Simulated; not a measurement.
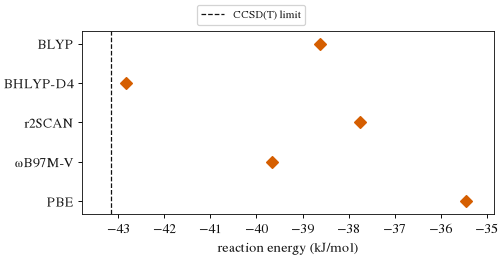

Electronic reaction energy of SnNH₂Cl₂F ([NH2][Sn]([F])([Cl])[Cl]) + CH₈FNSi₂ (C[SiH](F)[SiH2]N) → SnN₂H₄Cl₂ ([NH2][Sn]([NH2])([Cl])[Cl]) + CH₆F₂Si₂ (C[SiH](F)[SiH2]F) (SMILES in brackets) at several levels (functionals in def2-TZVPP unless a basis is named), isolated molecules at PBE0-D4 triple-zeta geometries, minima by their frequencies, no zero-point or thermal terms. The line is frozen-core CCSD(T) at the basis limit (MP2 extrapolated from triple and quadruple zeta, plus CCSD(T) less MP2 in a smaller set). No dispersion term is added to BLYP, r2SCAN and PBE. Core potentials past Kr.

> Which level comes closest to the line (CCSD(T) limit), and which misses most?

Closest BHLYP-D4 (−42.8 kJ/mol), against −43.2 kJ/mol; farthest PBE (−35.5 kJ/mol).

> Give the values.

| level | kJ/mol | less CCSD(T) limit |
| --- | --- | --- |
| BLYP | −38.6 | 4.5 |
| BHLYP-D4 | −42.8 | 0.3 |
| r2SCAN | −37.7 | 5.4 |
| ωB97M-V | −39.7 | 3.5 |
| PBE | −35.5 | 7.7 |
| CCSD(T) limit | −43.2 | 0.0 |

Caveats: outer-core shells are correlated without core-valence functions, which makes the correlated values less sure; spin-orbit coupling is left out, and with Sn it can shift these values; one conformer of each flexible molecule.
